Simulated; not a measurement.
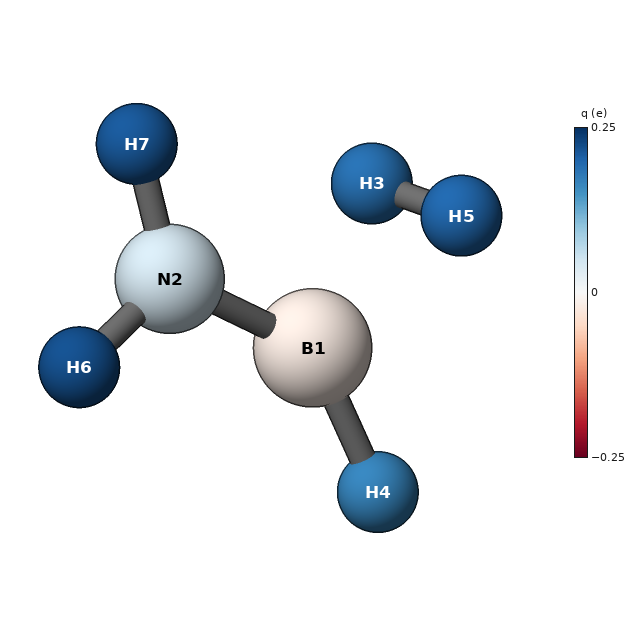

Atoms are coloured by their Mulliken charges. The species has charge +1 and is a spin singlet. The computed structure is the end point of a PBE-D4/def2-SVP optimisation. No frequency run is at hand to confirm it as a minimum. Method: RKS PBE-D4/def2-SVP.

**Which atom carries the highest charge (most positive or least negative)?**

H6 (0.22 e).

**And the lowest?**

B1 (−0.02 e).

Give the Mulliken charges atom by atom.

| atom | value (e) |
| --- | --- |
| B1 | −0.02 |
| N2 | 0.04 |
| H3 | 0.19 |
| H4 | 0.17 |
| H5 | 0.20 |
| H6 | 0.22 |
| H7 | 0.21 |

Mulliken values depend strongly on the basis set and can even reverse the polarity of a bond.

Run time: the run behind this (7 atoms in its input) needed 4.1 s of wall time on 2 threads of Arm Neoverse V2. The host was shared with other jobs. The program was a development build.
